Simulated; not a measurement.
# Si on Au(111): the work function

The potential energy of an electron, averaged over planes parallel to the surface, for a clean slab of Au(111) and one with Si on its upper face (r²SCAN). Zero is each slab's Fermi level.

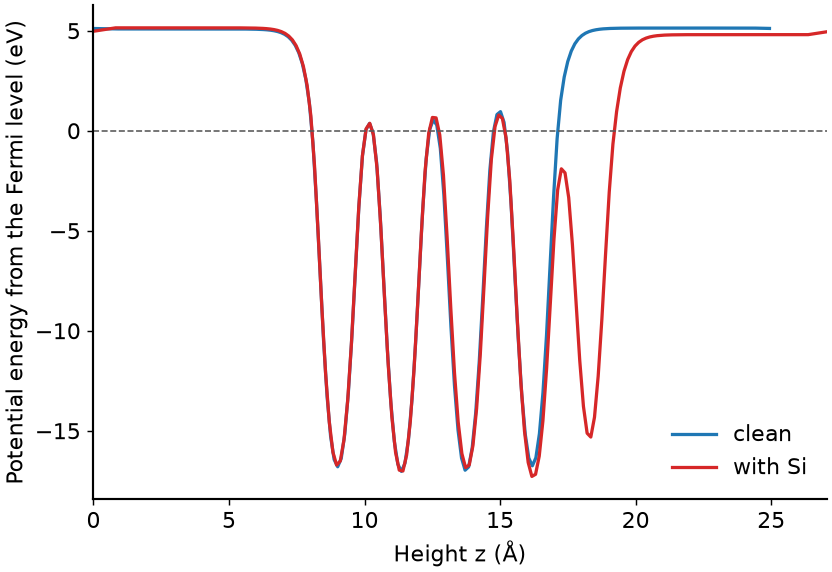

There is one Si atom to 7.2 Å² of surface. Si lowers the work function of the covered face from 5.14 to 4.81 eV; the bare lower face of the same slab stays at 5.15 eV. A drop means that the layer carries a dipole with its positive end outwards, of 0.01 e Å for each adsorbate. The slopes at the cell's edges are the counter-step of the dipole correction.

Unless a measurement is named, the values are calculated.

Wall times of the underlying runs (relaxation of atoms, r2SCAN, k-mesh 12×12×1, cutoff 500 eV), all on 4 threads of Arm Neoverse V1, shared host:

| formula | atoms | wall time |
| --- | --- | --- |
| Au | 4 | 35 s |
| SiAu4 | 5 | 51 s |
